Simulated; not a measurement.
**SnGe (model cell, started as wurtzite): phonons and vibrational spectra**

Aim: the vibrations of SnGe (model cell, started as wurtzite), their spectra, and whether the structure is stable.

Calculated with an electronic-structure code; DFT LDA, scalar-relativistic, plane waves, PAW; PAW set soft_1.

The structure was built from a prototype and need not be the compound's stable phase.

### 1. Set-up

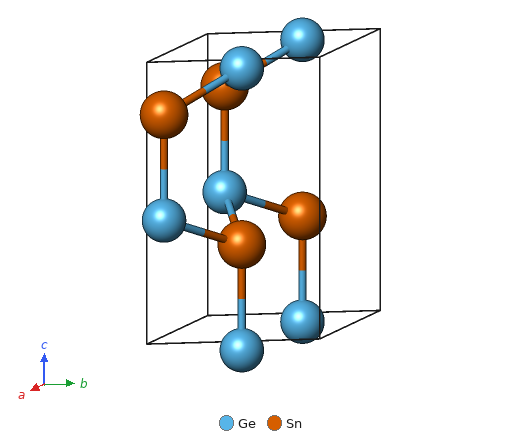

The starting structure, seen slightly off an axis (germanium blue, tin orange). 2×1×1 cells are drawn. Some periodic images of atoms are drawn too.

### 2. Bringing the structure to rest

The cell and atoms are relaxed, since residual forces and stress would shift the frequencies.

The input, input.yaml:

```yaml
crystal:
  lattice:
    - [4.19059, 0.0, 0.0]
    - [-2.09529, 3.62915, 0.0]
    - [0.0, 0.0, 6.84323]
  atoms:
    - { symbol: Ge, position: [0.333333, 0.666667, 0.0] }
    - { symbol: Ge, position: [0.666667, 0.333333, 0.5] }
    - { symbol: Sn, position: [0.333333, 0.666667, 0.375] }
    - { symbol: Sn, position: [0.666667, 0.333333, 0.875] }
kpoints:
  mp_grid: { grid: [12, 12, 6] }
hamiltonian:
  xc: lda
  pseudopotentials: { kind: paw, paw: { folder: soft_1 }, xc_functional: pbe }
scf:
  occupations: { method: gaussian, width: 0.1 }
output:
  forces: true
  stress: true
  eigenvalues: true
relax:
  adjacent_minimum: "off"
  f_tol: 0.005
  max_steps: 80
  cell: { stress_tol: 0.05 }
```

Run with:

```
dft run input.yaml --threads 4 --pin off --max-ram 10240MiB --backend cpu --events-out ev --progress --plain --runs-dir out
```

Numbers of over 12 decimals in the logs are rounded to 6 here.

Log:

```text
Warning: the atoms were moved onto the symmetric positions of the space group found under crystal.symmetry.tolerance 1.0e-5 (fractional; no operation is sought that the atoms, as they stand in a round, miss by more than twice it, and no atom is moved by as much as it), and the run uses the moved positions. Before a round's move an operation carried an atom to 4.19e-6 Å from where it should land, the largest such dist [...]
Engine: dft, x86_64-unknown-linux-gnu
Pseudopotentials: kind: paw
Pseudopotential: Ge, paw, valence charge 14, recommended cutoff 420 eV (normal), soft_1/Ge.paw
Pseudopotential: Sn, paw, valence charge 14, recommended cutoff 420 eV (normal), soft_1/Sn.paw
Functional definition: SPW92
  exchange = slater_x
  correlation = pw_c
Crystal: 4 atoms, lattice volume = 104.074 Å³
Basis set: ecut = 420 eV, 1985 PW (Γ)
Bands: 34, of which v1, the nominal top of the filled ones, is band 28 counted from 1 (27 counted from 0)
Symmetry: 12 space group operations
Space group: P63mc (ITA 186), of the structure as read, at distance tolerance 4.7e-5 Å
k-points: 76 of 864 (time reversal used)
Non-local potential: Ge, projectors of the file, l = 0: 2, l = 1: 2, l = 2: 3, l = 3: 1
Non-local potential: Sn, projectors of the file, l = 0: 2, l = 1: 2, l = 2: 2, l = 3: 1
PAW form: soft (Blöchl's): semilocal exchange-correlation on the pseudo side does not see the compensation charge
PAW frozen core: Ge, regenerated for the run's functional, and the local potential with it (the file was generated under x = pbe(κ = 0.804, μ = 0.219515), c = pbe(β = 0.066725))
PAW frozen core: Sn, regenerated for the run's functional, and the local potential with it (the file was generated under x = pbe(κ = 0.804, μ = 0.219515), c = pbe(β = 0.066725))
PAW one-centre angular grid: Ge, 590 points (default); XC on 64 Gauss nodes
PAW one-centre angular grid: Sn, 590 points (default); XC on 64 Gauss nodes
Initial density: superposition of atomic densities (chi_scale 0.1, normalization cell, long waves kept (reshape's long-wave potential 0.00 eV rms))
Initial wavefunctions: pseudopotential atomic-orbital guess
Functional: x = slater, c = lda
SCF iter   1: F=—  HF=-20190.701854 eV  |F-HF|=—  |Δ(HF+E_count)|=         —  Δρ=3.13e-2  dr2=1.19e0  ethr=3.10e-3  ⟨swp⟩=6.6  Hψ=11702  notcnv=0
preconditioner: auto → Kerker (q_TF=auto, 2.461 Å⁻¹)  [metal: Δε(μ)=0.073 eV  Ē_g=21.138 eV  σ=0.100 eV  W_gap=0.36  n_scr=22 (ndim 8)  ℏωp=27.2 eV  f_vac=0.005  D(μ)=0.12/eV (n_scr^D=0)]
SCF iter   2: F=—  HF=-20190.492491 eV  |F-HF|=—  |Δ(HF+E_count)|=   2.09e-1  Δρ=2.01e-2  dr2=5.45e-1  ethr=2.13e-3  ⟨swp⟩=2.0  Hψ=3540  notcnv=0  defer=101
preconditioner: auto → Resta (q_TF=auto, 2.461 Å⁻¹)  ε∞=2.6  [insulator: Δε(μ)=0.140 eV  Ē_g=21.277 eV  σ=0.100 eV  W_gap=0.67  n_scr=22 (ndim 8)  ℏωp=27.2 eV  f_vac=0.006  D(μ)=0.12/eV (n_scr^D=0)  ε∞_Penn≈2.6]
SCF iter   3: F=—  HF=-20190.329626 eV  |F-HF|=—  |Δ(HF+E_count)|=   1.63e-1  Δρ=3.03e-3  dr2=1.39e-2  ethr=9.73e-4  ⟨swp⟩=2.1  Hψ=3446  notcnv=0  defer=104
SCF iter   4: F=—  HF=-20190.329537 eV  |F-HF|=—  |Δ(HF+E_count)|=   8.90e-5  Δρ=1.16e-3  dr2=1.86e-3  ethr=2.47e-5  ⟨swp⟩=2.1  Hψ=3864  notcnv=0  defer=104
SCF iter   5: F=—  HF=-20190.330092 eV  |F-HF|=—  |Δ(HF+E_count)|=   5.55e-4  Δρ=2.83e-4  dr2=1.31e-4  ethr=3.32e-6  ⟨swp⟩=2.0  Hψ=4609  notcnv=0  defer=104
SCF iter   6: F=—  HF=-20190.329970 eV  |F-HF|=—  |Δ(HF+E_count)|=   1.22e-4  Δρ=1.30e-4  dr2=1.31e-5  ethr=2.33e-7  ⟨swp⟩=2.0  Hψ=4610  notcnv=0  defer=104
SCF iter   7: F=—  HF=-20190.329970 eV  |F-HF|=—  |Δ(HF+E_count)|=   5.63e-7  Δρ=3.14e-5  dr2=1.24e-6  ethr=2.34e-8  ⟨swp⟩=2.0  Hψ=4680  notcnv=0  defer=103
SCF iter   8: F=-20190.329971 eV  HF=-20190.329971 eV  |F-HF|=4.76e-8  |Δ(HF+E_count)|=   9.66e-7  Δρ=7.79e-6  dr2=8.16e-8  ethr=1.79e-10  ⟨swp⟩=10.2  Hψ=12919  notcnv=0
SCF 1 converged in 8 iterations: F = -20190.329971 eV  dr2 = 8.16e-8
  greatest PAW one-centre occupation: 0.998 electrons in one spin orbital (limit 2), on the Ge atom at site 0 (counted from 0), in its partial waves of l = 2
relax step   1: F+E_penalty+E_count = -20190.32997137 eV  Δ(F+E_penalty+E_count) = +0.000e0 eV  max|allowed force component| = 4.030e-2 eV/Å  Δτ_max = 0.0000 Å  P = +4.154 GPa  Ω = 104.074 Å³  (8 SCF iters, dr2 threshold 1.00e-7 eV, accepted)
Crystal: 4 atoms, lattice volume = 112.903 Å³
Basis set: ecut = 420 eV, 2201 PW (Γ)
Initial density: handed on by an earlier stage of this run
Initial wavefunctions: those handed on with the density
iter 1 solved again at ethr=3.75e-5 eV; its pass at ethr=3.10e-3 eV (dr2=2.10e-2 eV) is discarded
SCF iter   1: F=—  HF=-20190.410918 eV  |F-HF|=—  |Δ(HF+E_count)|=         —  Δρ=3.50e-3  dr2=2.19e-2  ethr=3.75e-5  ⟨swp⟩=2.1  Hψ=13589  notcnv=0
preconditioner: auto → Kerker (q_TF=auto, 2.427 Å⁻¹)  [metal: Δε(μ)=0.045 eV  Ē_g=20.925 eV  σ=0.100 eV  W_gap=0.25  n_scr=22 (ndim 8)  ℏωp=26.2 eV  f_vac=0.086  D(μ)=0.24/eV (n_scr^D=0)]
SCF iter   2: F=—  HF=-20190.407418 eV  |F-HF|=—  |Δ(HF+E_count)|=   3.50e-3  Δρ=2.30e-3  dr2=1.02e-2  ethr=3.75e-5  ⟨swp⟩=1.0  Hψ=2584  notcnv=0
SCF iter   3: F=—  HF=-20190.405307 eV  |F-HF|=—  |Δ(HF+E_count)|=   2.11e-3  Δρ=6.45e-4  dr2=8.62e-4  ethr=1.81e-5  ⟨swp⟩=2.1  Hψ=3229  notcnv=0
SCF iter   4: F=—  HF=-20190.405158 eV  |F-HF|=—  |Δ(HF+E_count)|=   1.49e-4  Δρ=3.77e-4  dr2=3.40e-4  ethr=1.54e-6  ⟨swp⟩=2.0  Hψ=4712  notcnv=0
SCF iter   5: F=—  HF=-20190.405162 eV  |F-HF|=—  |Δ(HF+E_count)|=   3.83e-6  Δρ=1.55e-4  dr2=6.58e-5  ethr=6.07e-7  ⟨swp⟩=2.0  Hψ=3914  notcnv=0
SCF iter   6: F=—  HF=-20190.405168 eV  |F-HF|=—  |Δ(HF+E_count)|=   6.41e-6  Δρ=4.00e-5  dr2=3.10e-6  ethr=1.18e-7  ⟨swp⟩=2.7  Hψ=3837  notcnv=0
SCF iter   7: F=—  HF=-20190.405169 eV  |F-HF|=—  |Δ(HF+E_count)|=   1.34e-6  Δρ=1.89e-5  dr2=6.75e-7  ethr=5.54e-9  ⟨swp⟩=2.9  Hψ=4930  notcnv=0
SCF iter   8: F=-20190.405170 eV  HF=-20190.405170 eV  |F-HF|=5.09e-9  |Δ(HF+E_count)|=   2.91e-7  Δρ=5.71e-6  dr2=5.83e-8  ethr=7.14e-10  ⟨swp⟩=6.2  Hψ=9780  notcnv=0
SCF 2 converged in 8 iterations: F = -20190.405170 eV  dr2 = 5.83e-8
  greatest PAW one-centre occupation: 0.998 electrons in one spin orbital (limit 2), on the Ge atom at site 1 (counted from 0), in its partial waves of l = 2
relax step   2: F+E_penalty+E_count = -20190.40516965 eV  Δ(F+E_penalty+E_count) = -7.520e-2 eV  max|allowed force component| = 4.048e-2 eV/Å  Δτ_max = 0.0075 Å  P = -1.022 GPa  Ω = 112.903 Å³  energy of the carried Pulay correction = -9.665e-4 eV  (8 SCF iters, dr2 threshold 4.00e-7 eV, accepted)
Crystal: 4 atoms, lattice volume = 111.140 Å³
Basis set: ecut = 420 eV, 2177 PW (Γ)
iter 1 solved again at ethr=1.76e-6 eV; its pass at ethr=3.10e-3 eV (dr2=9.84e-4 eV) is discarded
SCF iter   1: F=—  HF=-20190.413482 eV  |F-HF|=—  |Δ(HF+E_count)|=         —  Δρ=8.41e-4  dr2=1.04e-3  ethr=1.76e-6  ⟨swp⟩=2.8  Hψ=13917  notcnv=0
preconditioner: auto → Kerker (q_TF=auto, 2.434 Å⁻¹)  [metal: Δε(μ)=0.112 eV  Ē_g=20.989 eV  σ=0.100 eV  W_gap=0.45  n_scr=22 (ndim 8)  ℏωp=26.4 eV  f_vac=0.065  D(μ)=0.17/eV (n_scr^D=0)]
SCF iter   2: F=—  HF=-20190.413301 eV  |F-HF|=—  |Δ(HF+E_count)|=   1.81e-4  Δρ=5.38e-4  dr2=4.88e-4  ethr=1.76e-6  ⟨swp⟩=1.0  Hψ=2584  notcnv=0
SCF iter   3: F=—  HF=-20190.413177 eV  |F-HF|=—  |Δ(HF+E_count)|=   1.24e-4  Δρ=1.41e-4  dr2=3.64e-5  ethr=8.71e-7  ⟨swp⟩=3.0  Hψ=4206  notcnv=0
SCF iter   4: F=—  HF=-20190.413170 eV  |F-HF|=—  |Δ(HF+E_count)|=   6.48e-6  Δρ=8.36e-5  dr2=1.53e-5  ethr=6.50e-8  ⟨swp⟩=2.1  Hψ=4709  notcnv=0
SCF iter   5: F=—  HF=-20190.413170 eV  |F-HF|=—  |Δ(HF+E_count)|=   6.84e-8  Δρ=3.03e-5  dr2=2.50e-6  ethr=2.73e-8  ⟨swp⟩=2.5  Hψ=4757  notcnv=0
SCF iter   6: F=-20190.413171 eV  HF=-20190.413171 eV  |F-HF|=1.98e-8  |Δ(HF+E_count)|=   1.12e-7  Δρ=9.50e-6  dr2=1.62e-7  ethr=7.14e-10  ⟨swp⟩=3.8  Hψ=9792  notcnv=0
SCF 3 converged in 6 iterations: F = -20190.413171 eV  dr2 = 1.62e-7
relax step   3: F+E_penalty+E_count = -20190.41317055 eV  Δ(F+E_penalty+E_count) = -8.001e-3 eV  max|allowed force component| = 2.852e-2 eV/Å  Δτ_max = 0.0082 Å  P = -0.156 GPa  Ω = 111.140 Å³  energy of the carried Pulay correction = -7.798e-4 eV  (6 SCF iters, dr2 threshold 4.00e-7 eV, accepted)
[...]
relax step   4: F+E_penalty+E_count = -20190.41356495 eV  Δ(F+E_penalty+E_count) = -3.944e-4 eV  max|allowed force component| = 2.672e-3 eV/Å  Δτ_max = 0.0028 Å  P = -0.004 GPa  Ω = 110.828 Å³  energy of the carried Pulay correction = -7.465e-4 eV  (6 SCF iters, dr2 threshold 8.48e-8 eV, accepted)
Initial wavefunctions: pseudopotential atomic-orbital guess (no wavefunctions were taken with the density)
iter 1 solved again at ethr=3.55e-7 eV; its pass at ethr=3.10e-3 eV (dr2=1.99e-4 eV) is discarded
SCF iter   1: F=—  HF=-20190.414364 eV  |F-HF|=—  |Δ(HF+E_count)|=         —  Δρ=1.39e-4  dr2=7.88e-7  ethr=3.55e-7  ⟨swp⟩=3.2  Hψ=17004  notcnv=0
preconditioner: auto → Kerker (q_TF=auto, 2.435 Å⁻¹)  [metal: Δε(μ)=0.050 eV  Ē_g=20.997 eV  σ=0.100 eV  W_gap=0.28  n_scr=22 (ndim 8)  ℏωp=26.4 eV  f_vac=0.067  D(μ)=0.17/eV (n_scr^D=0)]
SCF iter   2: F=—  HF=-20190.414381 eV  |F-HF|=—  |Δ(HF+E_count)|=   1.73e-5  Δρ=7.16e-5  dr2=3.46e-7  ethr=1.41e-9  ⟨swp⟩=2.1  Hψ=4697  notcnv=0
SCF iter   3: F=—  HF=-20190.414386 eV  |F-HF|=—  |Δ(HF+E_count)|=   4.98e-6  Δρ=2.24e-5  dr2=4.81e-8  ethr=6.18e-10  ⟨swp⟩=2.0  Hψ=4707  notcnv=0
SCF iter   4: F=—  HF=-20190.414387 eV  |F-HF|=—  |Δ(HF+E_count)|=   4.93e-7  Δρ=2.07e-6  dr2=4.78e-9  ethr=8.59e-11  ⟨swp⟩=2.0  Hψ=3360  notcnv=0
SCF iter   5: F=—  HF=-20190.414387 eV  |F-HF|=—  |Δ(HF+E_count)|=  1.96e-10  Δρ=1.06e-6  dr2=1.10e-9  ethr=8.53e-12  ⟨swp⟩=2.0  Hψ=4714  notcnv=0
SCF iter   6: F=—  HF=-20190.414387 eV  |F-HF|=—  |Δ(HF+E_count)|=  8.26e-10  Δρ=3.16e-7  dr2=1.29e-10  ethr=1.97e-12  ⟨swp⟩=2.0  Hψ=4714  notcnv=0
SCF iter   7: F=-20190.414387 eV  HF=-20190.414387 eV  |F-HF|=7.28e-12  |Δ(HF+E_count)|=  7.28e-11  Δρ=8.18e-8  dr2=8.72e-12  ethr=1.00e-12  ⟨swp⟩=5.0  Hψ=8289  notcnv=0
SCF 5 converged in 7 iterations: F = -20190.414387 eV  dr2 = 8.72e-12
relax step   5: F+E_penalty+E_count = -20190.41438683 eV  Δ(F+E_penalty+E_count) = -8.219e-4 eV  max|allowed force component| = 2.661e-3 eV/Å  Δτ_max = 0.0000 Å  P = -0.000 GPa  Ω = 110.828 Å³  stress off target by 1.63e-2 GPa  SCF on the basis re-selected at this cell (its energy is not comparable with the rows above)  (7 SCF iters)
basis re-selected at this cell: Δ(F+E_penalty+E_count) = -8.219e-4 eV, ΔP = +0.003 GPa vs the last step (what re-selecting the basis moved, of the pressure what is left beyond the Pulay correction that the steps carried, after the strain that the cell walked since its last selection, with what the two solves' SCF thresholds leave and, on support functions, any second-order correction that the steps lacked; it is no m [...]
SCF converged after 7 iterations
Free energy (F): -20190.414387 eV
Harris-Foulkes:  -20190.414387 eV  (|F-HF|=7.28e-12)
Internal energy: -20190.413551 eV  (E = F + TS)
E sigma→0 (E₀):  -20190.413969 eV
Entropy (-TS):   -0.000836 eV (-0.209 meV/atom)
Fermi energy:    8.190404 eV
--- Per-component energies (eV) ---
  E_band       = -552.516487
  E_kinetic    = 526.470938
  E_local      = -7178.742816  (includes V_loc(G=0)·N_el)
  E_nonlocal   = 739.892117
  E_hartree    = 3447.566113
  E_xc         = -393.210989
  E_vxc        = -294.045914  (∫ρ·V_xc dr)
  E_paw        = -12319.678323  (= ΣΔE_a)
  E_vpaw       = -1241.223570  (= ΣTr[D̂ρ^β])
  E_aug_tail   = 0.000583  (compensation charges beyond the density's cutoff)
  E_ewald      = -5017.377609
  E_core_change = 4.666435  (= ΣΔE_core)
  E_smearing   = -0.000836  (= −TS)
  E_closure    = -0.000000  (closes the sum)
  Σ components = -20190.414387   (vs F -20190.414387, Δ=0.00e0)
--- Forces (eV/Å), atoms counted from 1 ---
  atom   1  Ge     0.00000000     0.00000000    -0.00266126
  atom   2  Ge    -0.00000000    -0.00000000    -0.00266126
  atom   3  Sn     0.00000000     0.00000000     0.00266129
  atom   4  Sn    -0.00000000    -0.00000000     0.00266129
  max |Σ_I F_I| component: 5.56e-8 eV/Å
--- Stress (GPa, compression-positive) ---
       -0.008786       0.000000       0.000000
        0.000000      -0.008786      -0.000000
        0.000000      -0.000000       0.016294
  P = ⅓ Tr σ = -0.0004 GPa (-0.004 kbar)
--- Band table (eV; the first three rows and the last of 76) ---
  k-point 0: bands = [... 24 lower, 6.8408, 7.5590, 7.8954, 8.0789, 8.3014, 8.3014, 10.3423, 10.3423, ... 2 higher]
  k-point 1: bands = [... 24 lower, 6.9091, 6.9091, 7.9747, 8.1430, 8.1430, 8.8964, 10.5004, 10.5004, ... 2 higher]
  k-point 2: bands = [... 24 lower, 7.1079, 7.1079, 7.7919, 7.7919, 8.2086, 8.9698, 10.8711, 10.8711, ... 2 higher]
  k-point 75: bands = [... 24 lower, 4.3291, 4.3291, 6.3446, 6.3446, 9.2688, 9.2688, 11.9256, 11.9256, ... 2 higher]
--- Relaxed structure (4 steps of the walk, 4 accepted, 1 SCFs on fresh bases) ---
  F+E_penalty+E_count = -20190.41438683 eV   max|allowed force component| = 2.661e-3 eV/Å   (the final SCF, on the basis selected at the relaxed cell)
  cell:  # Å, volume = 110.8276 Å³
    - [4.267606, -2.9398083175969086e-6, 0]
    - [-2.133801, 3.695857, 3.0341795005080526e-18]
    - [0, 5.721328345571354e-18, 7.026654]
  atoms:
    - { symbol: Ge, position: [0.333333, 0.666667, 0.000307561] }
    - { symbol: Ge, position: [0.666667, 0.333333, 0.500308] }
    - { symbol: Sn, position: [0.333333, 0.666667, 0.374692] }
    - { symbol: Sn, position: [0.666667, 0.333333, 0.874692] }
```

Run time: 9.2 s. Hardware: 4 threads of AMD EPYC 9R45 (Zen 5), shared host; peak memory 0.7 GiB; 35 s of CPU time.

Step by step:

| step | energy less that of the first step (eV) | largest force component (eV/Å) | pressure (GPa) | volume (Å³) |
| --- | --- | --- | --- | --- |
| 1 | 0.0000 | 0.0403 | 4.15 | 104.07 |
| 2 | -0.0752 | 0.0405 | -1.02 | 112.90 |
| 3 | -0.0832 | 0.0285 | -0.16 | 111.14 |
| 4 | -0.0836 | 0.0027 | 0.00 | 110.83 |
| 5* | -0.0844 | 0.0027 | 0.00 | 110.83 |

Relaxation steps marked * repeat the geometry before them on a plane-wave basis chosen anew for their cell, so energy and pressure can jump there.

The run keeps the 12 symmetry operations that it works with, so distortions that break them were not tested.

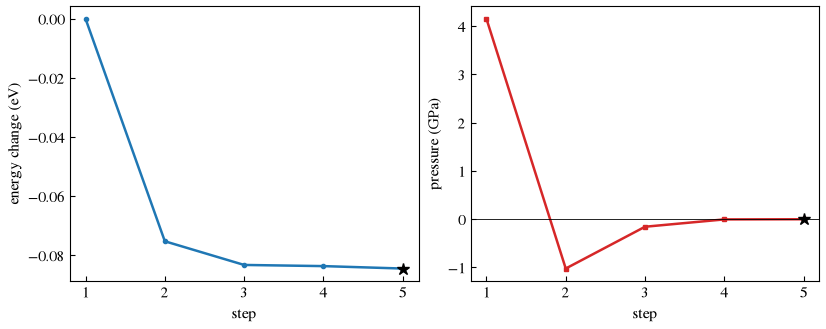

Energy and pressure along the relaxation. Stars mark steps on a basis chosen anew.

| conventional cell, symmetrised | before | after | change |
| --- | --- | --- | --- |
| a (Å) | 4.191 | 4.268 | +1.8 % |
| b (Å) | 4.191 | 4.268 | +1.8 % |
| c (Å) | 6.843 | 7.027 | +2.7 % |
| volume (Å³/atom) | 26.02 | 27.71 | +6.5 % |

The relaxed structure:

```xyz
4
Lattice="4.2676 0.0000 0.0000 -2.1338 3.6959 0.0000 0.0000 0.0000 7.0267" Properties=species:S:1:pos:R:3 pbc="T T T"
Ge    0.0000    2.4639    0.0022
Ge    2.1338    1.2320    3.5155
Sn    0.0000    2.4639    2.6328
Sn    2.1338    1.2320    6.1462
```

This step gave:

```yaml
pressure: -4.26e-4 GPa
volume_per_atom: 27.71 Å³
gap_on_the_k_mesh: 0 eV
```

In this step the volume went from 26.02 to 27.71 Å³/atom.

### 3. Relaxing to small forces for the phonons

Phonons need a cell at rest on their own settings, so the relaxation is repeated with tight tolerances on forces and stress on the k mesh and occupations of the first response run.

input.yaml, the sections that differ from step 2:

```yaml
crystal:
  lattice:
    - [4.2676064909, -2.9398e-06, 0.0]
    - [-2.1338006995, 3.6958571043, 0.0]
    - [0.0, 0.0, 7.0266538987]
  atoms:
    - { symbol: Ge, position: [0.3333333333, 0.6666666667, 0.0003075609] }
    - { symbol: Ge, position: [0.6666666667, 0.3333333333, 0.5003075609] }
    - { symbol: Sn, position: [0.3333333333, 0.6666666667, 0.3746924391] }
    - { symbol: Sn, position: [0.6666666667, 0.3333333333, 0.8746924391] }
scf:
  occupations: { method: methfessel_paxton, width: 0.2 }
relax:
  adjacent_minimum: "off"
  f_tol: 0.001
  max_steps: 60
  cell: { stress_tol: 0.01 }
# kpoints, hamiltonian, output: as in step 2
```

Log:

```text
[...]
Crystal: 4 atoms, lattice volume = 110.828 Å³
Basis set: ecut = 420 eV, 2177 PW (Γ)
Bands: 34, of which v1, the nominal top of the filled ones, is band 28 counted from 1 (27 counted from 0)
Symmetry: 12 space group operations
[...]
k-points: 76 of 864 (time reversal used)
[...]
--- Relaxed structure (3 steps of the walk, 3 accepted, 1 SCFs on fresh bases) ---
[...]
cell:  # Å, volume = 110.8253 Å³
    - [4.267512, -2.939739709760262e-6, 0]
    - [-2.133753, 3.695775, 0]
    - [0.0, 0, 7.026821]
  atoms:
    - { symbol: Ge, position: [0.333333, 0.666667, 0.000285067] }
    - { symbol: Ge, position: [0.666667, 0.333333, 0.500285] }
    - { symbol: Sn, position: [0.333333, 0.666667, 0.374715] }
    - { symbol: Sn, position: [0.666667, 0.333333, 0.874715] }
[key lines of the parts left out:]
SCF converged after 7 iterations
Free energy (F): -20190.413701 eV
Fermi energy:    8.194478 eV
P = ⅓ Tr σ = -0.0001 GPa (-0.001 kbar)
```

Elapsed: 7 s, on 4 threads; peak memory 0.69 GiB.

Little changed from the start: no atom moved by 0.005 Å and no cell edge by 0.1 %.

This step gave:

| Quantity | Value |
| --- | --- |
| pressure | -6.19e-5 GPa |

The largest force component left is 4.6e-4 meV/Å and the pressure is 0.000 GPa, within the tolerances set. The cell now holds 27.71 Å³/atom.

(Continued in part 2 of 2.)

[Logs are printed without paths, hosts, clocks, repeated set-up lines and the standing remarks that a program may print on its own settings, such as how far it seeks lower states.]

[Hosts, paths, dates, database ids (printed as entryN), source tags and the programs' standing remarks are cut or masked in the printed files.]
